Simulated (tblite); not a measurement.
Run report: C3H13BSi3, geometry relaxation

The run: geometry relaxation of C3H13BSi3. Method and program: GFN2-xTB geometry optimisation, gas phase (tblite 0.8.0).

It belongs to a series of runs on one base structure; here: H on Si replaced by BH2.

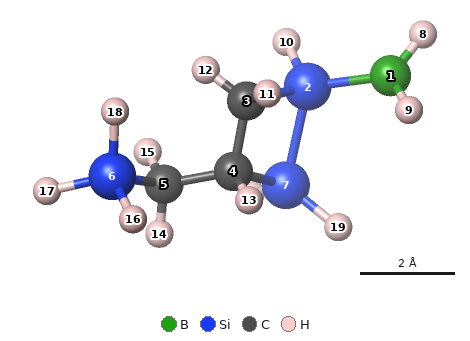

Figure 1. The input geometry (ball-and-stick view, seen at a tilt; atoms are numbered from 1 in the order of the input).

**Summary**

```csv
quantity,value
outcome,converged
total energy,−527.8965 eV
hardware,"1 CPU thread, shared host"
wall time,1.9 s
peak memory,0.18 GiB
```

**Input file**
```
{"job": {"kind": "relax", "xc": "GFN2-xTB", "basis": "xTB"}, "charge": 0, "multiplicity": 1}
B     -3.435800     0.771700    -0.374200
Si    -2.049700    -0.341500     0.355600
C     -0.451200     0.598300     0.675300
C      0.424600     0.018500    -0.462400
C      1.689300    -0.689400     0.068800
Si     2.946200     0.550900     0.686900
Si    -0.784500    -1.219800    -1.198200
H     -4.537700     0.707700     0.055500
H     -3.190100     1.521500    -1.249400
H     -2.412000    -1.267500     1.457100
H     -0.618200     1.691000     0.531800
H     -0.081300     0.377600     1.692600
H      0.667100     0.783600    -1.205900
H      2.168900    -1.255700    -0.770100
H      1.439600    -1.390800     0.880200
H      3.302100     1.481400    -0.381900
H      4.157100    -0.160300     1.138300
H      2.386200     1.301900     1.817600
H     -1.207800    -0.849400    -2.547100
H     -0.417800    -2.619000    -0.909600
```

The first line tells a small driver script what to run in tblite; the rest is the geometry in Å.

Launched with:
```bash
OMP_NUM_THREADS=1 python <driver script> task.json out
```

**Output**
```
step      E/eV     max force
  0    -527.29115    3.195
  1    -527.49726    0.944
  2    -527.56515    0.523
  3    -527.63629    0.601
  4    -527.67894    0.589
  5    -527.71380    0.432
  6    -527.74255    0.368
  7    -527.76745    0.364
  8    -527.78901    0.434
  9    -527.80821    0.407
 10    -527.82059    0.245
 11    -527.82753    0.172
 12    -527.83143    0.158
 13    -527.83396    0.138
 14    -527.83634    0.131
 15    -527.83895    0.185
 16    -527.84214    0.189
 17    -527.84542    0.187
 18    -527.84794    0.121
 19    -527.84973    0.117
 20    -527.85147    0.112
 21    -527.85370    0.165
 22    -527.85631    0.170
 23    -527.85851    0.100
 24    -527.85996    0.093
 25    -527.86118    0.076
 26    -527.86254    0.116
 27    -527.86410    0.113
 28    -527.86583    0.112
 29    -527.86751    0.106
 30    -527.86895    0.075
 31    -527.87016    0.076
 32    -527.87133    0.072
 33    -527.87256    0.086
 34    -527.87373    0.091
 35    -527.87456    0.068
 36    -527.87510    0.053
 37    -527.87560    0.063
 38    -527.87628    0.103
 39    -527.87710    0.109
 40    -527.87782    0.067
 41    -527.87826    0.041
 42    -527.87855    0.040
 43    -527.87883    0.051
 44    -527.87913    0.044
 45    -527.87942    0.040
 46    -527.87969    0.045
 47    -527.87997    0.051
 48    -527.88025    0.042
 49    -527.88051    0.034
 50    -527.88069    0.036
 51    -527.88089    0.038
 52    -527.88107    0.032
 53    -527.88125    0.027
 54    -527.88142    0.035
 55    -527.88163    0.042
 56    -527.88184    0.037
 57    -527.88199    0.024
 58    -527.88208    0.018
 59    -527.88216    0.029
 60    -527.88227    0.036
 61    -527.88239    0.026
 62    -527.88247    0.017
 63    -527.88252    0.018
 64    -527.88258    0.026
 65    -527.88265    0.029
 66    -527.88275    0.024
 67    -527.88286    0.027
 68    -527.88297    0.025
 69    -527.88306    0.028
 70    -527.88317    0.026
 71    -527.88329    0.038
 72    -527.88342    0.041
 73    -527.88354    0.028
 74    -527.88364    0.026
 75    -527.88372    0.023
 76    -527.88379    0.022
 77    -527.88386    0.025
 78    -527.88393    0.022
 79    -527.88400    0.024
 80    -527.88406    0.025
 81    -527.88413    0.027
 82    -527.88421    0.023
 83    -527.88428    0.024
 84    -527.88435    0.014
 85    -527.88440    0.019
 86    -527.88447    0.021
 87    -527.88457    0.030
 88    -527.88469    0.030
 89    -527.88480    0.021
 90    -527.88491    0.026
 91    -527.88504    0.029
 92    -527.88527    0.049
 93    -527.88566    0.064
 94    -527.88623    0.062
 95    -527.88690    0.065
 96    -527.88767    0.062
 97    -527.88850    0.068
 98    -527.88951    0.088
 99    -527.89058    0.075
100    -527.89145    0.061
101    -527.89200    0.063
102    -527.89216    0.119
103    -527.89324    0.060
104    -527.89399    0.044
105    -527.89481    0.040
106    -527.89527    0.035
107    -527.89554    0.025
108    -527.89564    0.026
109    -527.89575    0.021
110    -527.89587    0.021
111    -527.89608    0.020
112    -527.89613    0.016
113    -527.89618    0.012
114    -527.89623    0.012
115    -527.89628    0.015
116    -527.89633    0.017
117    -527.89638    0.014
118    -527.89642    0.011
119    -527.89645    0.010
120    -527.89647    0.009
```

**Trajectory as extended XYZ (Å, eV, eV/Å), 5 of the 121 frames kept, from step=0 to step=120**
```
20
Properties=species:S:1:pos:R:3:forces:R:3 step=0 energy=-527.29115
B    -3.4358    0.7717   -0.3742   -0.4210   0.1940   0.2330
Si   -2.0497   -0.3415    0.3556   -2.7270   0.4350   1.6060
C    -0.4512    0.5983    0.6753    0.3800   0.8230   0.2280
C     0.4246    0.0185   -0.4624    0.6900  -0.3070   0.4850
C     1.6893   -0.6894    0.0688    0.0720  -0.0020  -0.7180
Si    2.9462    0.5509    0.6869    0.5540   0.3560   0.5040
Si   -0.7845   -1.2198   -1.1982    0.4900  -1.7440  -1.7190
H    -4.5377    0.7077    0.0555    0.2280   0.0810  -0.3300
H    -3.1901    1.5215   -1.2494   -0.1670  -0.0920   0.1540
H    -2.4120   -1.2675    1.4571    0.1320   0.1210   0.0610
H    -0.6182    1.6910    0.5318    0.4580  -0.6440   0.4780
H    -0.0813    0.3776    1.6926    0.1940   0.4630  -0.6040
H     0.6671    0.7836   -1.2059    0.3490   0.0680   0.2960
H     2.1689   -1.2557   -0.7701   -0.4710   0.1630   0.6410
H     1.4396   -1.3908    0.8802   -0.0900   0.0990  -0.4910
H     3.3021    1.4814   -0.3819    0.0110   0.0370  -0.0640
H     4.1571   -0.1603    1.1383   -0.1160   0.0940  -0.0400
H     2.3862    1.3019    1.8176    0.0790  -0.0020  -0.0500
H    -1.2078   -0.8494   -2.5471    0.2230  -0.3000  -0.2340
H    -0.4178   -2.6190   -0.9096    0.1300   0.1580  -0.4340
20
Properties=species:S:1:pos:R:3:forces:R:3 step=30 energy=-527.86895
B    -3.6014    0.8498   -0.3285   -0.0090   0.0160   0.0170
Si   -2.1691   -0.2220    0.3880    0.0510   0.0090   0.0170
C    -0.4248    0.5732    0.6629   -0.0160   0.0360   0.0200
C     0.4270   -0.0596   -0.4643   -0.0180   0.0400   0.0610
C     1.7212   -0.6723    0.0615   -0.0190  -0.0370  -0.0450
Si    2.9763    0.5949    0.7261   -0.0310  -0.0590  -0.0150
Si   -0.8272   -1.3151   -1.2175   -0.0120   0.0150  -0.0020
H    -4.7204    0.5995   -0.0959   -0.0300  -0.0330  -0.0160
H    -3.4055    1.7297   -1.0758    0.0240   0.0040   0.0100
H    -2.4355   -1.0599    1.5841   -0.0100  -0.0170  -0.0480
H    -0.4126    1.6621    0.6088    0.0190  -0.0040   0.0490
H    -0.0146    0.3027    1.6369   -0.0220   0.0510  -0.0280
H     0.6896    0.7121   -1.1964    0.0000  -0.0370  -0.0010
H     2.1909   -1.2364   -0.7480    0.0670  -0.0090  -0.0290
H     1.4724   -1.4077    0.8314    0.0220   0.0250   0.0190
H     3.3255    1.5169   -0.3600   -0.0010   0.0010   0.0350
H     4.1686   -0.1363    1.1662    0.0090   0.0370   0.0040
H     2.4403    1.3535    1.8594    0.0100  -0.0080  -0.0290
H    -1.0506   -1.0724   -2.6484   -0.0150  -0.0220  -0.0490
H    -0.3553   -2.7022   -1.1293   -0.0200  -0.0070   0.0320
20
Properties=species:S:1:pos:R:3:forces:R:3 step=60 energy=-527.88227
B    -3.6181    0.8747   -0.3242    0.0000   0.0000  -0.0030
Si   -2.1651   -0.1738    0.3788   -0.0140   0.0120   0.0090
C    -0.4069    0.5813    0.6711   -0.0080  -0.0070   0.0020
C     0.4296   -0.0637   -0.4612   -0.0150  -0.0160  -0.0290
C     1.7348   -0.6790    0.0357   -0.0080   0.0020  -0.0030
Si    2.9731    0.5915    0.7200    0.0020   0.0150  -0.0030
Si   -0.8425   -1.3098   -1.2074    0.0170   0.0030  -0.0080
H    -4.7217    0.4904   -0.2392    0.0080   0.0020  -0.0030
H    -3.4466    1.8570   -0.9377    0.0090   0.0030   0.0030
H    -2.4351   -1.0629    1.5345   -0.0140  -0.0030   0.0010
H    -0.3580    1.6696    0.6405    0.0010   0.0090  -0.0050
H    -0.0092    0.2868    1.6417    0.0030  -0.0050   0.0200
H     0.6806    0.6994   -1.2054    0.0040   0.0110   0.0040
H     2.2102   -1.2186   -0.7885   -0.0070  -0.0050  -0.0040
H     1.5034   -1.4280    0.7971    0.0080  -0.0070   0.0030
H     3.3119    1.5379   -0.3473    0.0030   0.0030   0.0080
H     4.1825   -0.1067    1.1640    0.0040   0.0010  -0.0040
H     2.4174    1.3308    1.8548    0.0030   0.0000   0.0030
H    -0.9986   -1.1575   -2.6615   -0.0090  -0.0070   0.0080
H    -0.4467   -2.7086   -1.0045    0.0100  -0.0110   0.0000
20
Properties=species:S:1:pos:R:3:forces:R:3 step=90 energy=-527.88491
B    -3.5873    0.9028   -0.3507    0.0010   0.0120  -0.0060
Si   -2.1807   -0.1856    0.3847    0.0040   0.0050   0.0140
C    -0.4183    0.5523    0.6966    0.0110  -0.0010  -0.0030
C     0.4111   -0.0739   -0.4518    0.0160   0.0050   0.0050
C     1.7378   -0.6641    0.0169    0.0130  -0.0110  -0.0040
Si    2.9688    0.6136    0.7035    0.0000  -0.0050   0.0060
Si   -0.8478   -1.3443   -1.1767    0.0070  -0.0010  -0.0050
H    -4.6977    0.5292   -0.3555    0.0140   0.0020   0.0060
H    -3.3651    1.9155   -0.8947   -0.0120   0.0010  -0.0140
H    -2.4888   -1.0651    1.5358   -0.0170  -0.0090   0.0170
H    -0.3581    1.6409    0.6882   -0.0070  -0.0070   0.0130
H    -0.0213    0.2322    1.6603   -0.0020  -0.0010  -0.0070
H     0.6336    0.6977   -1.1965   -0.0100   0.0050  -0.0040
H     2.2101   -1.1815   -0.8230    0.0030  -0.0060  -0.0130
H     1.5369   -1.4307    0.7696    0.0030   0.0030   0.0100
H     3.2794    1.5918   -0.3429   -0.0130   0.0060   0.0010
H     4.1973   -0.0772    1.1051    0.0070  -0.0040  -0.0070
H     2.4308    1.3103    1.8726   -0.0120   0.0120   0.0010
H    -1.0286   -1.2230   -2.6300    0.0100  -0.0060  -0.0080
H    -0.4171   -2.7301   -0.9502   -0.0140   0.0010  -0.0030
20
Properties=species:S:1:pos:R:3:forces:R:3 step=120 energy=-527.89647
B    -3.4134    1.0281   -0.4891   -0.0040   0.0010   0.0060
Si   -2.2218   -0.1783    0.4199   -0.0040   0.0040  -0.0070
C    -0.4183    0.3753    0.8495    0.0000  -0.0020  -0.0020
C     0.3625   -0.1421   -0.3791    0.0040  -0.0020  -0.0010
C     1.7680   -0.6336   -0.0502    0.0010   0.0020   0.0000
Si    2.9147    0.7257    0.6263   -0.0020   0.0020   0.0040
Si   -0.8887   -1.4312   -1.0790    0.0030   0.0010  -0.0010
H    -4.5570    0.7897   -0.5790    0.0040   0.0050   0.0010
H    -3.0203    1.9673   -1.0682   -0.0030  -0.0030  -0.0010
H    -2.7230   -1.0009    1.5449    0.0030   0.0000  -0.0010
H    -0.2608    1.4405    1.0191    0.0010  -0.0010   0.0010
H    -0.0652   -0.1366    1.7458   -0.0010   0.0040   0.0020
H     0.4527    0.6773   -1.1020    0.0050  -0.0030   0.0020
H     2.2171   -1.0575   -0.9531   -0.0070   0.0020   0.0000
H     1.6985   -1.4538    0.6693    0.0010   0.0040  -0.0070
H     2.9667    1.8282   -0.3389   -0.0040   0.0010   0.0030
H     4.2616    0.1791    0.8127   -0.0020  -0.0060  -0.0030
H     2.4364    1.2345    1.9131    0.0010  -0.0010   0.0010
H    -1.0087   -1.3891   -2.5429    0.0010  -0.0060  -0.0020
H    -0.5061   -2.8118   -0.7579    0.0040  -0.0020   0.0040
```

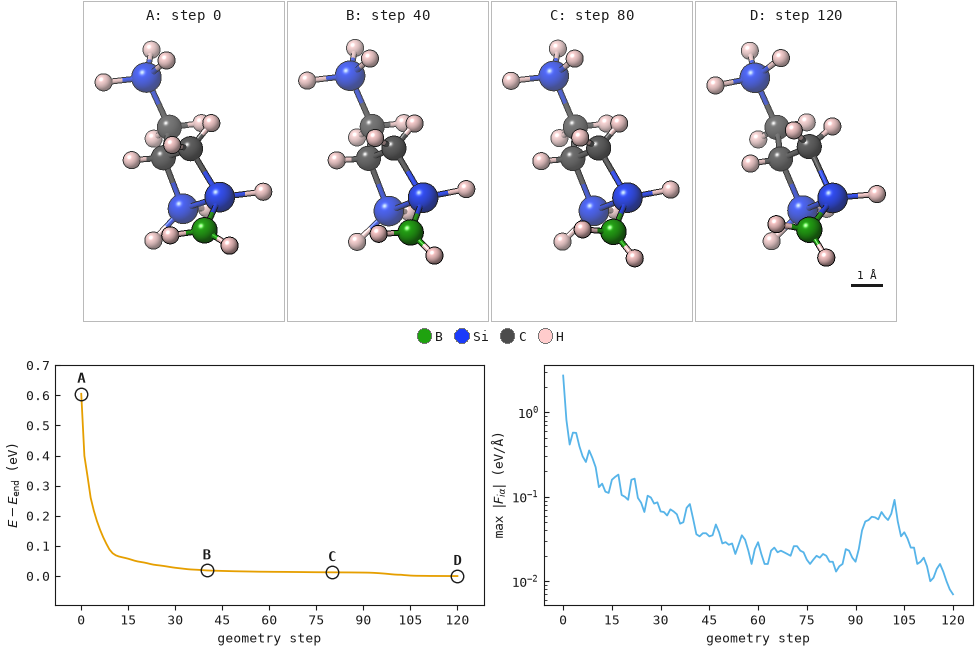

Figure 2. Frames of the relaxation (ball-and-stick view, seen at an oblique angle) above the curves, on which the letters mark them (steps are counted from 0).

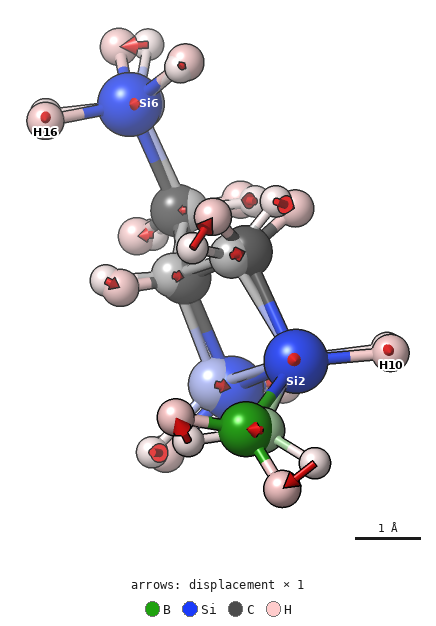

Figure 3. Start (faint) and end (solid) with the displacements as red arrows, at true length (ball-and-stick view, seen at an oblique angle). The two geometries are laid on each other by the best rigid fit. The energy falls by 0.605 eV in 120 geometry steps. The largest force component goes from 2.7 to 0.007 eV/Å. The largest moves after the best rigid fit, 0.65 Å, are those of H8 and H11. By element the largest moves are H 0.65 Å, B 0.29 Å, C 0.28 Å, Si 0.27 Å. Among the contacts that change: Si2–Si7 2.188 → 2.365 Å, C4–Si7 1.881 → 1.928 Å, C5–Si6 1.871 → 1.903 Å, C5–H14 1.120 → 1.094 Å. Among the angles that change: H19–Si7–H20 119.5° → 105.4°, Si2–Si7–H19 112.7° → 124.8°, Si2–Si7–H20 112.7° → 120.4°. (Atoms are counted from 1 in the order of the input.)

Hardware: one thread of Arm Neoverse N1. The machine was shared with other jobs.
